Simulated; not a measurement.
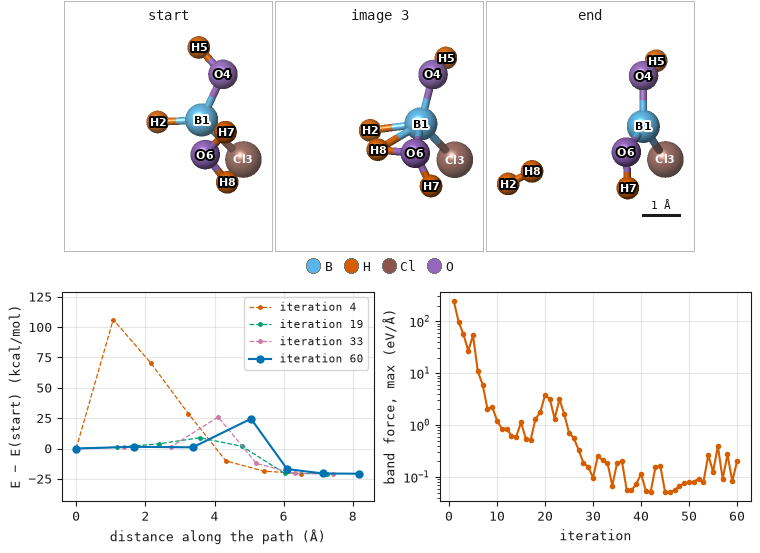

A nudged-elastic-band calculation for BH4O2Cl. Images are numbered from 0 (start) to 6 (end). The plot follows the band through its iterations. The picture is a ball-and-stick view, seen from a free direction.

Level of theory: RKS PBE0-D4/def2-SVP. Run with 5 movable images; climbing image; force threshold 0.03 eV/Å; iteration limit 60; starting path through a guess of the saddle point.

Q: How did the profile develop, and is the result final?

A: The result isn't final. The band hadn't converged when the run stopped after 60 iterations. The largest component of the band force went from 240 to 0.2 eV/Å. The barrier read from it is provisional, though the highest image hardly moved in the last two iterations. The first iteration put the highest image at 1143.5 kcal/mol. Forward barrier 24.5 kcal/mol, backward barrier 45.3 kcal/mol, with image 3 at the top; the reaction energy is −20.8 kcal/mol.

Run time: the PBE0-D4/def2-SVP path search behind this (8 atoms in its input) lasted 12 min of wall time on one thread of Arm Neoverse V2, with a peak memory of 0.16 GiB. The host was shared, so the time is rough. The program was a development build.
